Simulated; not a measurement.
# Atomic calculation for Cm²⁺

The curium ion Cm²⁺ in the configuration [Rn] 5f8 (high spin). Computed at this level: scalar-relativistic Kohn-Sham, PBE, spin-polarised, spherical densities, finite nucleus (the in-house radial solver).

**Summary**

| quantity | value |
| --- | --- |
| outcome | converged |
| total energy | −31198.8672 hartree |
| kinetic energy | 37331.9698 hartree |
| electron–nucleus energy | −79521.5087 hartree |
| Hartree energy | 11500.5168 hartree |
| exchange–correlation energy | −509.845018 hartree |
| radius at density 0.001 e/bohr³ | 3.65 bohr |
| SCF iterations | 15 |
| hardware | 1 thread of AMD EPYC, 163 GiB of memory available, shared host |

**Input**
```
Z 96
configuration [Rn] 5f8
relativity scalar-relativistic
functional pbe,pbe
spin polarised
nucleus finite rms 5.8153 fm
c 137.035999084
```

Energies in input and log are in hartree, lengths in bohr (the nuclear radius in fm).

Launched within a batch (the task file carries these settings):
```bash
python <driver script> task.json out
```

**The program's output**
```
1s      1   1.0000       -4730.04842009
2s      1   1.0000        -899.55805939
2p      1   3.0000        -736.25228088
3s      1   1.0000        -230.58664658
3p      1   3.0000        -185.69296862
3d      1   5.0000        -149.15329130
4s      1   1.0000         -60.53979598
4p      1   3.0000         -45.89209400
4d      1   5.0000         -31.99635558
4f      1   7.0000         -17.59558197
5s      1   1.0000         -14.06329467
5p      1   3.0000          -9.45153363
5d      1   5.0000          -4.82324831
5f      1   7.0000          -0.66511414
6s      1   1.0000          -2.48464173
6p      1   3.0000          -1.39990016
1s      2   1.0000       -4730.04850139
2s      2   1.0000        -899.55744158
2p      2   3.0000        -736.25165948
3s      2   1.0000        -230.56202915
3p      2   3.0000        -185.66703013
3d      2   5.0000        -149.13301185
4s      2   1.0000         -60.52410268
4p      2   3.0000         -45.87918974
4d      2   5.0000         -31.98200787
4f      2   7.0000         -17.57224635
5s      2   1.0000         -13.98587056
5p      2   3.0000          -9.35010109
5d      2   5.0000          -4.70024532
5f      2   1.0000          -0.54420747
6s      2   1.0000          -2.36557486
6p      2   3.0000          -1.31193585
Etot -31198.86715487294
Ekin 37331.969759076324
Encl -79521.50868829328
Eh 11500.516792821303
Exc -509.8450184772884
err 1.832795185564209e-08
it 15
```

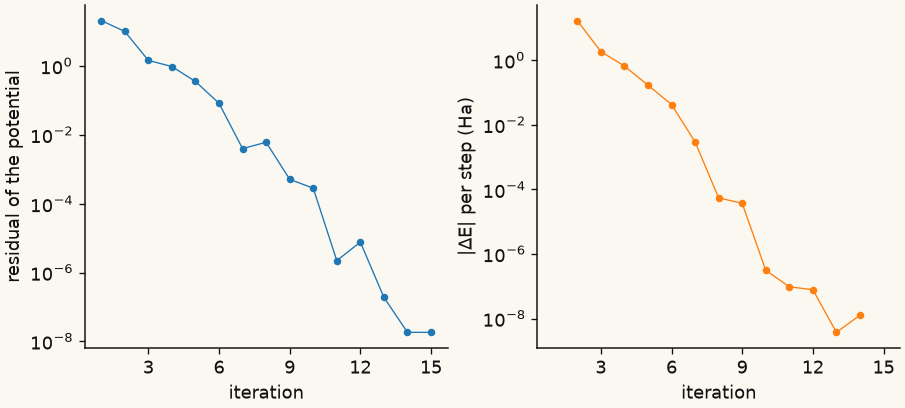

Figure 1. Convergence: residual of the potential and change of the energy from step to step (the smallest changes aren't drawn) against the iteration. The residual comes down, with one marked jump up, by a factor of about 3, at step 12. It goes from 21 to 1.8×10⁻⁸ in 15 steps.

**Orbitals**

```
orbital  occupation  energy (eV)  ⟨r⟩ (bohr)  outer maximum (bohr)
1s down           1    −128711.2     0.01280               0.00751
  1s up           1    −128711.2     0.01280               0.00751
  2s up           1     −24478.2     0.05371                0.0452
2s down           1     −24478.2     0.05371                0.0452
  2p up           3     −20034.4     0.05065                0.0391
2p down           3     −20034.4     0.05065                0.0391
  3s up           1      −6274.6      0.1387                 0.128
3s down           1      −6273.9      0.1387                 0.128
  3p up           3      −5053.0      0.1439                 0.132
3p down           3      −5052.3      0.1439                 0.132
  3d up           5      −4058.7      0.1312                 0.108
3d down           5      −4058.1      0.1312                 0.108
  4s up           1      −1647.4      0.2989                 0.285
4s down           1      −1646.9      0.2989                 0.285
  4p up           3      −1248.8      0.3237                 0.307
4p down           3      −1248.4      0.3237                 0.307
  4d up           5     −870.665      0.3351                 0.309
4d down           5     −870.275      0.3351                 0.309
  4f up           7     −478.800      0.3275                 0.266
4f down           7     −478.165      0.3274                 0.266
  5s up           1     −382.682      0.6143                 0.586
5s down           1     −380.575      0.6129                 0.585
  5p up           3     −257.189      0.6938                 0.653
5p down           3     −254.429      0.6919                 0.652
  5d up           5     −131.247      0.8077                 0.733
5d down           5     −127.900      0.8053                 0.731
  6s up           1      −67.611       1.353                  1.24
6s down           1      −64.371       1.365                  1.24
  6p up           3      −38.093       1.689                  1.49
6p down           3      −35.700       1.720                  1.51
  5f up           7      −18.099       1.254                 0.927
5f down           1      −14.809       1.307                 0.925
```

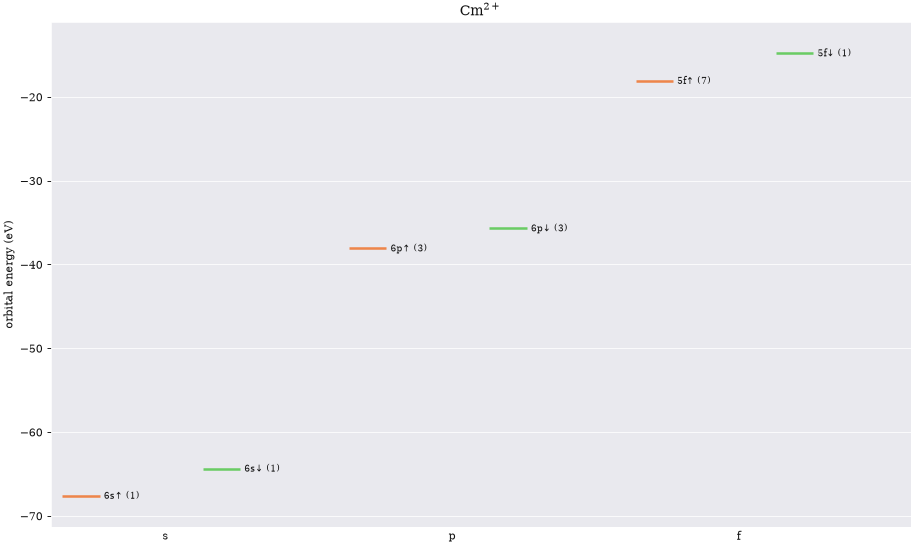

Figure 2. The outer levels are drawn by angular momentum (occupations in brackets, up spins at the left of each column and down spins at the right). The highest occupied level is 5f down at −14.8 eV. The highest 4 occupied levels, from the top down, are 5f down (−14.8 eV), 5f up (−18.1 eV), 6p down (−35.7 eV), 6p up (−38.1 eV). The largest exchange splitting (down less up) among the shells drawn in both spins is that of 5f, 3.29 eV.

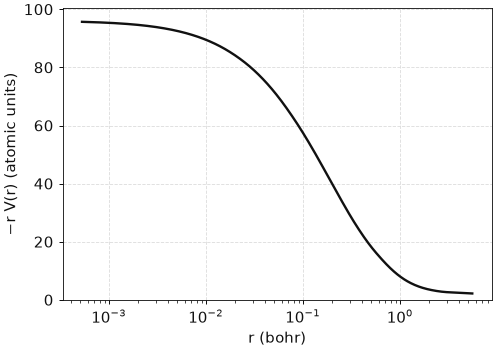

Figure 3. The screened charge −r V(r) of the Kohn-Sham potential of spin up. Close to the nucleus it reaches 95.7, near the nuclear charge 96; inside the finite nucleus, left of the plot, it would fall to zero. It falls through 49, midway between the nuclear and the ionic charge, at r = 0.14 bohr, and stands at 2.21 at the end of the plot (r = 5.5 bohr); the net charge is +2. The exact potential would level off one unit above the net charge.

Run time: the run behind this needed 0.35 s of wall time on one thread of AMD EPYC 7R43. The machine was shared, so the time is rough.
